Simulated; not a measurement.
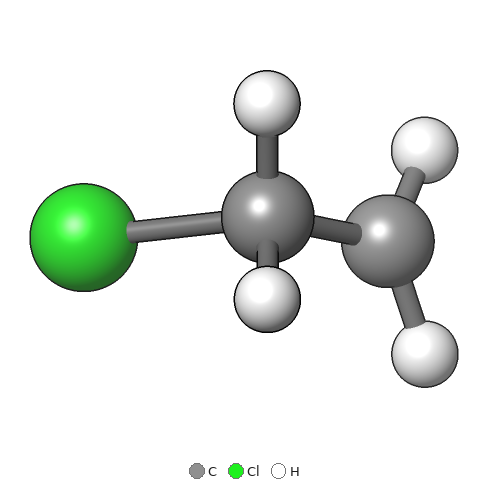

Source: calculation with the program.

State: neutral, doublet.

Question: Count the atoms of each element.

Answer: C2H4Cl, 7 atoms: 2 carbon, 4 hydrogen and 1 chlorine.

Question: Count the bonded pairs by element.

Answer: 4 C–H, 1 C–C, 1 C–Cl.

Question: What is its SMILES?

Answer: [CH2]CCl

Question: How many sets of symmetry-equivalent atoms are there?

Answer: 5: 1 C, 1 C, 1 Cl, 2 H, 2 H.

Question: Name some functional groups or characteristic bonds that it holds.

Answer: Among them: C–Cl bond.

Time and hardware: the PBE0-D4/def2-TZVP relaxation behind this (7 atoms in its input) needed 20 s (wall time) on 2 threads of Arm Neoverse V2. The host was shared, and the program was a development build.
